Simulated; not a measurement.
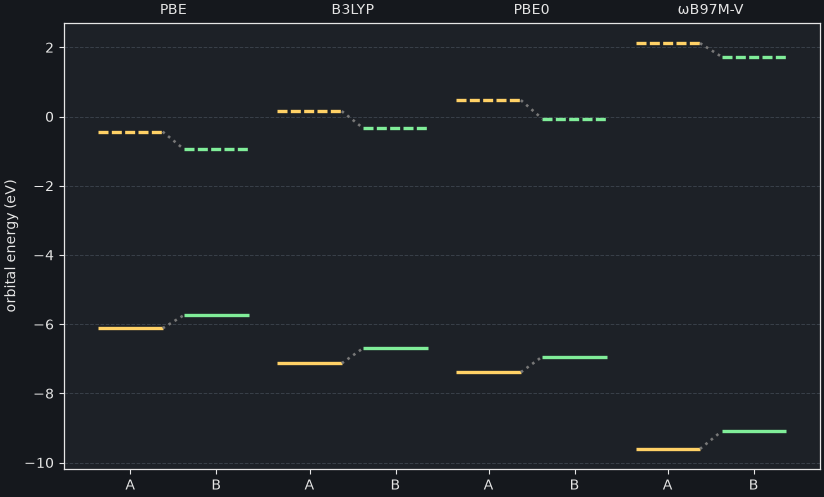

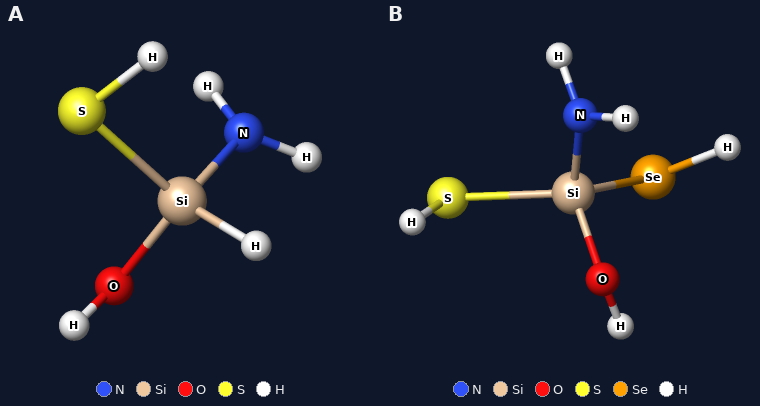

One change: A, SiNH₅SO (SMILES N[Si@H](O)S), becomes B, SiNH₅SeSO (SMILES N[Si@@](O)(S)[SeH]). H on Si is replaced by SeH. HOMO (solid) and LUMO (dashed) computed in def2-TZVPP at PBE0-D4/def2-TZVP geometries, both minima by their frequencies, gas phase. Empty levels above zero depend strongly on the basis.

Q: What does the change do to HOMO and LUMO?

A: PBE: the HOMO rises by 0.38 eV, the LUMO falls by 0.51 eV, and the separation goes from 5.68 to 4.79 eV. B3LYP: the HOMO rises by 0.44 eV, the LUMO falls by 0.49 eV, and the separation goes from 7.29 to 6.35 eV. PBE0: the HOMO rises by 0.45 eV, the LUMO falls by 0.54 eV, and the separation goes from 7.86 to 6.87 eV. ωB97M-V: the HOMO rises by 0.51 eV, the LUMO falls by 0.39 eV, and the separation goes from 11.73 to 10.83 eV.

Q: Do the functionals agree on the effect?

A: They agree on the direction for both levels; the HOMO shift lies between 0.38 and 0.51 eV and the LUMO shift between −0.54 and −0.39 eV, while the separations themselves differ by up to 6.0 eV between functionals.
